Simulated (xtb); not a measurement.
CH7FGe2S: single-point calculation

- system: CH7FGe2S
- method: GFN1-xTB (xtb 6.7.1)

The run did not end well. The geometry comes from this level: GFN2-xTB.

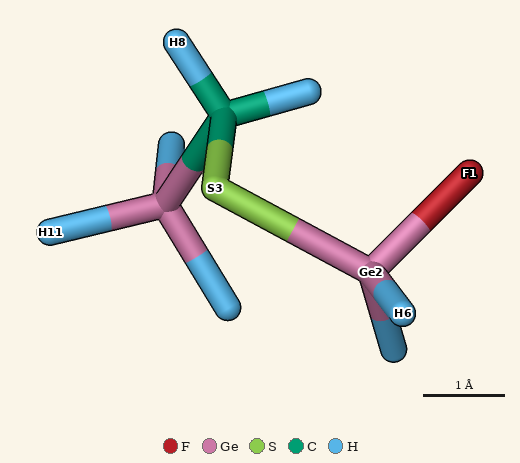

Figure 1. The structure as given in the input (stick view, seen at a tilt; atoms are numbered from 1 in the order of the input). Sticks mark near contacts. Bond lengths as drawn: C–Ge 1.97 Å, C–H 1.09 Å, C–S 1.84 Å, F–Ge 1.76 Å, Ge–H 1.49 to 1.51 Å and Ge–S 2.19 Å.

The input (struc.xyz)
```
12

F     -2.73815000     0.05366000     0.66861000
Ge    -1.36211000     0.72776000     1.54279000
S      0.22870000    -0.77925000     1.45343000
C      0.23805000    -1.11172000    -0.35841000
Ge     1.48702000     0.10065000    -1.27667000
H     -1.89155000     0.92399000     2.93756000
H     -1.17347000     2.00399000     0.75066000
H      0.55913000    -2.14805000    -0.45350000
H     -0.78154000    -1.03816000    -0.73397000
H      1.07165000     1.52263000    -1.07079000
H      2.85587000    -0.07375000    -0.71472000
H      1.50641000    -0.18176000    -2.74499000
```

File .CHRG
```
0
```

File .UHF
```
0
```

Command:
```bash
xtb struc.xyz --gfn 1 --sp --iterations 5 --parallel 1 > out.txt 2> xtb.err
```

Output
```
* xtb version 6.7.1
   ID    Z sym.   atoms
    1    9 F      1
    2   32 Ge     2, 5
    3   16 S      3
    4    6 C      4
    5    1 H      6-12

           -------------------------------------------------
          |                Calculation Setup                |
           -------------------------------------------------

          program call               : xtb struc.xyz --gfn 1 --sp --iterations 5 --parallel 1
          coordinate file            : struc.xyz
          omp threads                :                     1

           -------------------------------------------------
          |                 G F N 1 - x T B                 |
           -------------------------------------------------

      * Hamiltonian:
        H0-scaling (s, p, d)           1.850000    2.250000    2.000000
        zeta-weighting                 0.000000
      * Dispersion:
        s8                             2.400000
        a1                             0.630000
        a2                             5.000000
        s9                             0.000000
      * Repulsion:
        kExp                           1.500000
        rExp                           1.000000
      * Coulomb:
        alpha                          2.000000
        third order                    atomic
        anisotropic                    false
      * Halogen bond correction:
        rad-scale                      1.300000
        damping                        0.440000

          ...................................................
          :                      SETUP                      :
          :.................................................:
          :  # basis functions                  52          :
          :  # atomic orbitals                  49          :
          :  # shells                           27          :
          :  # electrons                        32          :
          :  # halogen bonds                     0          :
          :  max. iterations                     5          :
          :  Hamiltonian                  GFN1-xTB          :
          :  restarted?                      false          :
          :  GBSA solvation                  false          :
          :  PC potential                    false          :
          :  electronic temp.          300.0000000     K    :
          :  accuracy                    1.0000000          :
          :  -> integral cutoff          0.2500000E+02      :
          :  -> integral neglect         0.1000000E-07      :
          :  -> SCF convergence          0.1000000E-05 Eh   :
          :  -> wf. convergence          0.2000000E-04 e    :
          :  Broyden damping             0.4000000          :
          :  net charge                          0          :
          :  unpaired electrons                  0          :
          ...................................................

 iter      E             dE          RMSdq      gap      omega  full diag
   1    -18.0586925 -0.180587E+02  0.554E+00    5.21       0.0  T
   2    -18.1553381 -0.966456E-01  0.306E+00    3.75       1.0  T
   3    -18.1134800  0.418581E-01  0.218E+00    5.23       1.0  T
   4    -18.1803472 -0.668672E-01  0.778E-01    4.47       1.0  T
   5    -18.1858986 -0.555135E-02  0.433E-01    4.54       1.0  T

   *** convergence criteria cannot be satisfied within 5 iterations ***

         #    Occupation            Energy/Eh            Energy/eV
      -------------------------------------------------------------
         1        2.0000           -0.8881320             -24.1673
       ...           ...                  ...                  ...
        10        2.0000           -0.5046784             -13.7330
        11        2.0000           -0.4895511             -13.3214
        12        2.0000           -0.4885897             -13.2952
        13        2.0000           -0.4859915             -13.2245
        14        2.0000           -0.4740925             -12.9007
        15        2.0000           -0.4628422             -12.5946
        16        2.0000           -0.4310225             -11.7287 (HOMO)
        17                         -0.2642835              -7.1915 (LUMO)
        18                         -0.2472277              -6.7274
        19                         -0.2406942              -6.5496
        20                         -0.2132246              -5.8021
        21                         -0.1982210              -5.3939
       ...                                ...                  ...
        49                          0.5798823              15.7794
      -------------------------------------------------------------
                  HL-Gap            0.1667390 Eh            4.5372 eV
             Fermi-level           -0.3476530 Eh           -9.4601 eV

 SCC (total)                   0 d,  0 h,  0 min,  0.030 sec
 SCC setup                      ...        0 min,  0.000 sec (  1.238%)
 Dispersion                     ...        0 min,  0.000 sec (  0.279%)
 classical contributions        ...        0 min,  0.000 sec (  0.133%)
 integral evaluation            ...        0 min,  0.008 sec ( 26.725%)
 iterations                     ...        0 min,  0.006 sec ( 18.179%)
 molecular gradient             ...        0 min,  0.016 sec ( 51.792%)
 printout                       ...        0 min,  0.000 sec (  1.559%)

########################################################################
[ERROR] Program stopped due to fatal error
-3- Single point calculation terminated
-2- xtb_calculator_singlepoint: Electronic structure method terminated
-1- scf: Self consistent charge iterator did not converge
########################################################################
```

Outcome

- outcome: not converged
- electrons treated: 32
- basis functions: 52
- HOMO: −11.73 eV
- LUMO: −7.19 eV
- hardware: 1 thread of Intel Xeon @ 2.70GHz, 189 GiB of memory available, shared host
- peak memory: 0.071 GiB

What went wrong

Settings noted for this run: method = gfn1-xtb; task = energy; x = {"max_iter": 5}. The run did not converge. Its last values aren't those of a finished run.

Cost: the xtb run behind this (12 atoms in its input) lasted 0.14 s of wall time on one thread of Intel Xeon at 2.7 GHz. The machine was shared with other jobs.
